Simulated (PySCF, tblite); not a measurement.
# C₃H₄BrClF radical: geometry, infrared bands and EPR parameters

What infrared bands and EPR parameters should C₃H₄BrClF radical (`[CH2][C@@H](F)[C@H](Cl)Br`) show?

The runs use tblite 0.8.0 and PySCF 2.14.0, with density-fitted response routines of our own; the level of theory stands in each step. All values are computed, except where a source is named. Atoms are numbered from 0 throughout.

## Step 1: The molecule as given

10 atoms, charge 0, multiplicity 2; geometry from: force field or distance geometry start.

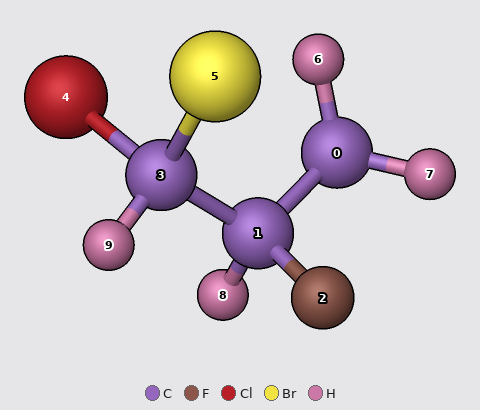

The starting geometry (carbon purple, fluorine brown, chlorine red, bromine yellow, hydrogen pink), atoms numbered.

## Step 2: Relaxing the molecule with GFN2-xTB

Job settings and geometry (Å):

```
{"job": {"kind": "relax", "xc": "GFN2-xTB", "basis": "xTB"}, "charge": 0, "multiplicity": 2}
C      1.394800    -0.189500    -0.466300
C      0.184700    -0.507400     0.381000
F      0.451000    -0.187500     1.697400
C     -1.079800     0.173200    -0.043400
Cl    -1.592800    -0.243700    -1.679900
Br    -1.002100     2.089200     0.149400
H      1.206700     0.598000    -1.228500
H      2.265900     0.073700     0.194500
H      0.072300    -1.624200     0.324900
H     -1.892000    -0.177000     0.648300
```

Started as:

```
$ OMP_NUM_THREADS=1 python probes_run.py task.json out
```

One launch serves the whole session: the jobs run in the order shown.

Output:

```text
step      E/eV     max force
  0    -590.94649    2.456
  1    -591.12272    1.489
  2    -591.18403    0.729
  3    -591.21544    0.575
  4    -591.25866    0.488
  5    -591.27664    0.402
  6    -591.28573    0.326
  7    -591.29678    0.343
  8    -591.30473    0.286
  9    -591.31087    0.197
 10    -591.31464    0.159
 11    -591.31692    0.111
 12    -591.31866    0.121
 13    -591.32012    0.122
 14    -591.32116    0.085
 15    -591.32189    0.063
 16    -591.32246    0.071
 17    -591.32295    0.075
 18    -591.32341    0.062
 19    -591.32386    0.051
 20    -591.32426    0.058
 21    -591.32463    0.071
 22    -591.32505    0.079
 23    -591.32560    0.083
 24    -591.32626    0.077
 25    -591.32688    0.067
 26    -591.32738    0.069
 27    -591.32789    0.088
 28    -591.32864    0.116
 29    -591.32971    0.140
 30    -591.33101    0.135
 31    -591.33237    0.108
 32    -591.33377    0.109
 33    -591.33544    0.130
 34    -591.33746    0.150
 35    -591.33938    0.137
 36    -591.34031    0.145
 37    -591.34144    0.170
 38    -591.34237    0.281
 39    -591.34410    0.114
 40    -591.34551    0.069
 41    -591.34697    0.073
 42    -591.34726    0.054
 43    -591.34751    0.042
 44    -591.34770    0.036
 45    -591.34795    0.029
 46    -591.34800    0.024
 47    -591.34810    0.023
 48    -591.34818    0.026
 49    -591.34830    0.028
 50    -591.34841    0.028
 51    -591.34854    0.032
 52    -591.34871    0.034
 53    -591.34892    0.042
 54    -591.34910    0.038
 55    -591.34922    0.050
 56    -591.34930    0.026
 57    -591.34941    0.026
 58    -591.34958    0.033
 59    -591.34976    0.029
 60    -591.34989    0.029
 61    -591.34999    0.030
 62    -591.35010    0.025
 63    -591.35022    0.029
 64    -591.35033    0.031
 65    -591.35041    0.038
 66    -591.35049    0.039
 67    -591.35059    0.034
 68    -591.35072    0.029
 69    -591.35084    0.028
 70    -591.35095    0.038
 71    -591.35107    0.047
 72    -591.35127    0.051
 73    -591.35150    0.041
 74    -591.35168    0.027
 75    -591.35176    0.026
 76    -591.35181    0.023
 77    -591.35185    0.025
 78    -591.35190    0.016
 79    -591.35193    0.020
 80    -591.35196    0.014
 81    -591.35197    0.007
```

Step by step: (not every step is listed)

```csv
step,energy from step 0 (eV),largest force (eV/Å)
0,0.0000,2.4560
1,-0.1762,1.4892
2,-0.2375,0.7285
3,-0.2689,0.5753
4,-0.3122,0.4880
5,-0.3302,0.4023
6,-0.3392,0.3257
7,-0.3503,0.3432
8,-0.3582,0.2859
14,-0.3747,0.0850
20,-0.3778,0.0580
26,-0.3809,0.0694
32,-0.3873,0.1091
38,-0.3959,0.2811
44,-0.4012,0.0358
50,-0.4019,0.0284
56,-0.4028,0.0264
62,-0.4036,0.0251
68,-0.4042,0.0287
74,-0.4052,0.0273
76,-0.4053,0.0234
77,-0.4054,0.0248
78,-0.4054,0.0156
79,-0.4054,0.0197
80,-0.4055,0.0136
81,-0.4055,0.0071
```

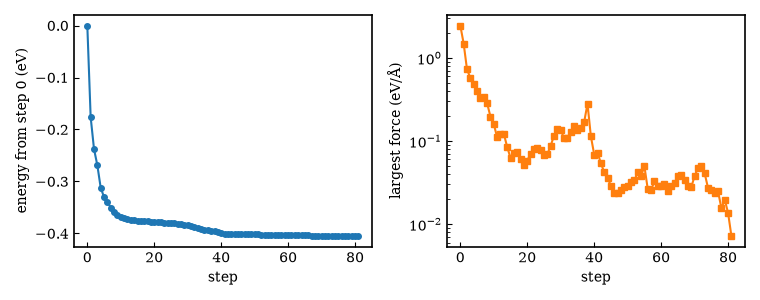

Energy and force, step by step.

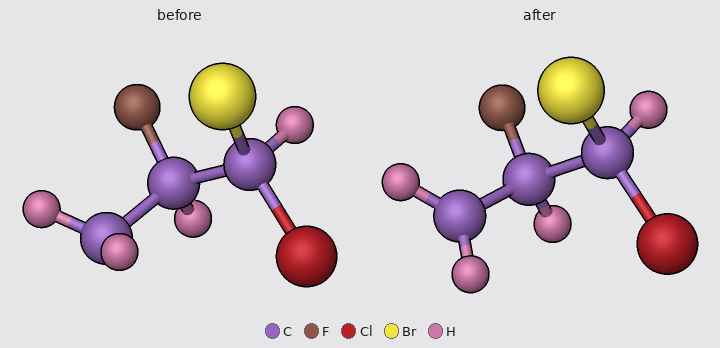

The geometry before (left) and after (right).

Distances of close pairs at the start and the end, largest changes first:

```csv
bond,before (Å),after (Å),change (Å)
C0–H7,1.125,1.071,-0.054
C1–C3,1.497,1.550,+0.053
C0–C1,1.511,1.464,-0.047
C0–H6,1.112,1.071,-0.041
C3–H9,1.123,1.092,-0.031
C3–Br5,1.927,1.950,+0.023
C1–H8,1.124,1.105,-0.019
C3–Cl4,1.765,1.771,+0.007
```

The end geometry stands in the next job.

## Step 3: Infrared spectrum with GFN2-xTB

Job settings and geometry (Å):

```
{"job": {"kind": "ir", "xc": "GFN2-xTB", "basis": "xTB"}, "charge": 0, "multiplicity": 2}
C      1.374504     0.056708    -0.327463
C      0.214609    -0.531613     0.344500
F      0.364681    -0.504084     1.711191
C     -1.116600     0.193752     0.021710
Cl    -1.679542    -0.260683    -1.595289
Br    -0.880597     2.125777     0.145549
H      1.420909     0.048153    -1.397148
H      2.128248     0.549891     0.251234
H      0.067431    -1.593249     0.075224
H     -1.884760    -0.079996     0.747963
```

Output:

```text
mode    cm-1     km/mol
  1      47.8      2.45
  2     127.8      2.17
  3     147.9      1.41
  4     191.5      8.17
  5     198.5      2.63
  6     345.2     11.93
  7     409.4      9.73
  8     457.3     27.28
  9     500.9     29.63
 10     642.1     15.57
 11     739.4      4.97
 12     867.0     17.58
 13     905.2      4.37
 14    1067.4     50.29
 15    1096.5      1.98
 16    1140.4     45.29
 17    1150.6     12.25
 18    1215.7     20.59
 19    1271.0      6.36
 20    1347.4     15.07
 21    2811.8     17.98
 22    2944.5      1.10
 23    3156.3      6.55
 24    3214.8      0.87
```

The strongest bands and the atoms that carry them (share of the mass-weighted mode):

```csv
cm⁻¹,km/mol,atoms
457,27.3,"H6 24 %, H7 20 %, C1 18 %, F2 15 %"
501,29.6,"C3 38 %, H6 14 %, H7 12 %, C0 12 %"
642,15.6,"C3 57 %, C0 17 %, C1 12 %"
867,17.6,"H6 31 %, F2 26 %, C0 21 %, H7 13 %"
1067,50.3,"C1 46 %, F2 17 %"
1140,45.3,"H9 61 %, H8 30 %"
1216,20.6,"H8 50 %, H9 28 %, C1 11 %"
2812,18.0,H8 94 %
```

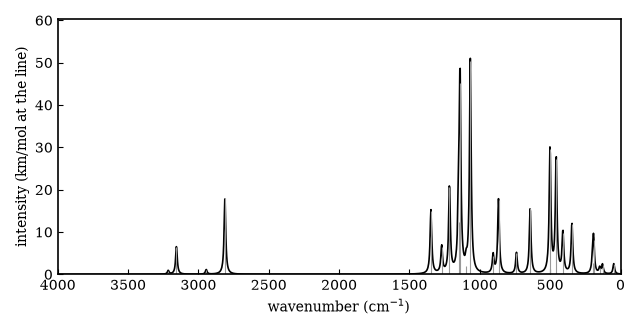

The infrared spectrum from these modes, unscaled. Lines are broadened to a width of 14 cm⁻¹ (Lorentzian).

## Step 4: g tensor and hyperfine couplings: B3LYP/def2-TZVP-core+pcH-1

Same as in step 3 but for these lines:

```diff
@@ -1,2 +1,2 @@
-{"job": {"kind": "ir", "xc": "GFN2-xTB", "basis": "xTB"}, "charge": 0, "multiplicity": 2}
+{"job": {"kind": "epr", "basis": "pcH-1"}, "charge": 0, "multiplicity": 2}
 C      1.374504     0.056708    -0.327463
```

Level: UKS B3LYP, def2-TZVP-core on Br, pcH-1 on C Cl F H, non-relativistic, mean-field spin-orbit, GIAO.

Output:

```text
UKS, coarse grid
  cycle   1  E = -3250.81976740  |g| = 1.61e+00
  cycle   2  E = -3250.73127078  |g| = 8.35e-01
  cycle   3  E = -3250.77426315  |g| = 6.11e-01
  cycle   4  E = -3250.90741943  |g| = 1.30e-01
  cycle   5  E = -3250.91217697  |g| = 2.95e-02
  cycle   6  E = -3250.91249375  |g| = 1.12e-02
  cycle   7  E = -3250.91254096  |g| = 2.38e-03
  cycle   8  E = -3250.91254233  |g| = 6.39e-04
UKS, final grid
  cycle   1  E = -3250.91253424  |g| = 6.60e-04
  cycle   2  E = -3250.91253417  |g| = 8.63e-04
  cycle   3  E = -3250.91253445  |g| = 1.04e-04
  cycle   4  E = -3250.91253446  |g| = 6.24e-05
  cycle   5  E = -3250.91253446  |g| = 2.34e-05
E = -3250.91253446 Eh   <S^2> = 0.7536 (exact 0.7500)
g shifts (ppm)      1          2          3
  rmc          -144       -144       -144
  gc             40         12         23
  oz_so       -1497       1903       6644
  total       -1600       1772       6524
hyperfine (MHz)  atom isotope    a_iso     a_fc   dipolar eigenvalues
    0   13C      89.91      90.14    -82.94    -82.41    165.35
    1   13C     -36.30     -36.32     -2.03     -0.94      2.96
    2   19F      -7.26      -7.33     -8.22     -4.02     12.24
    3   13C      95.76      95.98     -4.99     -4.75      9.74
    4  35Cl       0.21       0.23     -0.77      0.03      0.74
    5  79Br      24.73      25.87    -20.61    -12.64     33.25
    6    1H     -64.24     -64.24    -39.46     -1.12     40.58
    7    1H     -65.19     -65.18    -39.76     -0.80     40.56
    8    1H      88.38      88.37     -5.77     -3.72      9.49
    9    1H       5.89       5.92     -3.17     -1.94      5.11
```

Wall time 96 s (1 thread of Arm Neoverse V2, shared host); peak memory 1.1 GiB.

Principal g values 2.00072, 2.00409, 2.00884; g(iso) = 2.00455, against 2.00232 for a free electron.

Mean a(iso) over the nuclei that a row names, and the largest dipolar term of the row (other rows stand at the frozen geometry):

```csv
nuclei,isotope,a(iso) (MHz),"a(iso) (G, at g = 2.0023)",largest dipolar term (MHz)
C3,13C,95.8,34.2,9.7
C0,13C,89.9,32.1,165.3
H8,1H,88.4,31.5,9.5
"H6, H7",1H,-64.7,-23.1,40.6
C1,13C,-36.3,-13.0,3.0
Br5,79Br,24.7,8.8,33.2
F2,19F,-7.3,-2.6,12.2
H9,1H,5.9,2.1,5.1
Cl4,35Cl,0.2,0.1,-0.8
```

Mulliken spin populations:

```csv
atom,value (e)
C0,1.06
C1,-0.07
F2,0.00
C3,0.04
Cl4,0.00
Br5,0.01
H6,-0.04
H7,-0.05
H8,0.03
H9,0.01
```

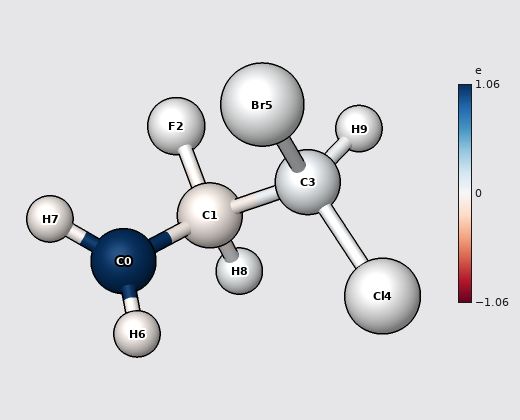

Mulliken spin populations, as colours on the atoms.

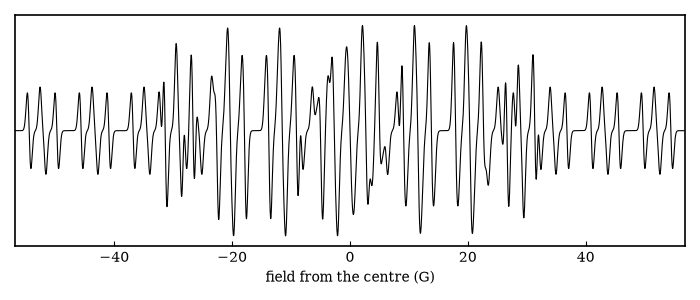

First-order isotropic spectrum (first derivative, main isotopes with spin only, couplings over 0.8 MHz, Gaussian width 0.3 G; couplings of the frozen geometry, rotation of groups not averaged beyond the rows shown).

The fields below are evaluated on a grid from the run's orbitals.

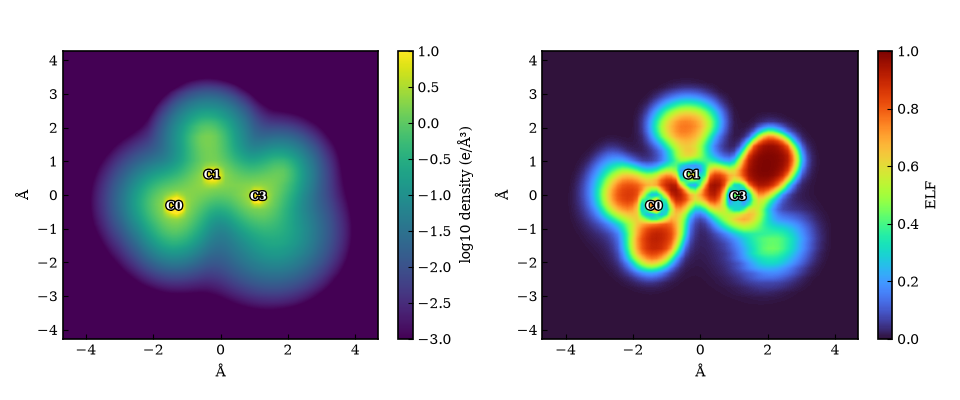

Density (left) and ELF (right) in a plane through or near 3 of the atoms.

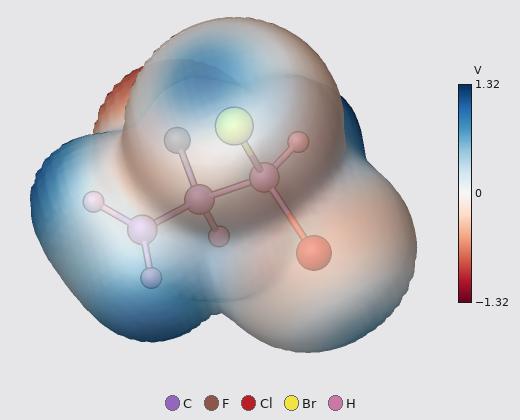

Electrostatic potential on the surface of density 0.002 e/bohr³; red is low, blue high. It runs from -0.76 V near F2 to 1.32 V near H9.

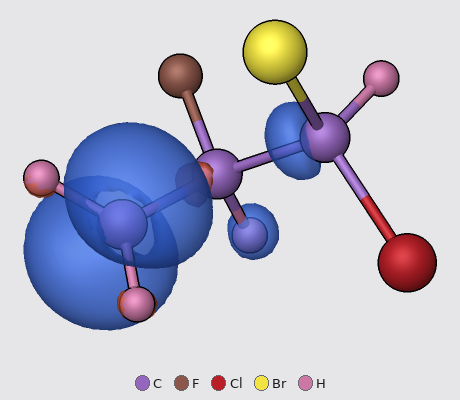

Spin density at ±0.04 e/Å³ (alpha excess blue, beta excess red).

## Step 5: Results

```
                                 quantity                 value
strongest single infrared mode (GFN2-xTB)  1067 cm⁻¹, 50 km/mol
             zero-point energy (GFN2-xTB)         37.2 kcal/mol
                           g(iso) (B3LYP)               2.00455
                                     ⟨S²⟩    0.754 (exact 0.75)
       largest a(iso) (averaged by class)   13C on C3, 95.8 MHz
    surface potential, least and greatest    -0.76 V and 1.32 V
```

Relaxing lowered the energy by 0.405 eV in 81 steps; the close pair that moved most is C0–H7, from 1.125 to 1.071 Å. No mode is imaginary among the 24: a minimum at this level. The strongest single mode, at 1067 cm⁻¹, is spread over many atoms; the largest shares are those of C1, F2. GFN2-xTB is a fitted tight-binding method: band positions and strengths are rough. Its intensities can rank the bands wrongly. C0 carries the largest spin population, 1.06 e. The isotropic g lies 2.2 ppt above the free-electron value. The hyperfine terms hold no scalar relativity, which the heavier nuclei need.
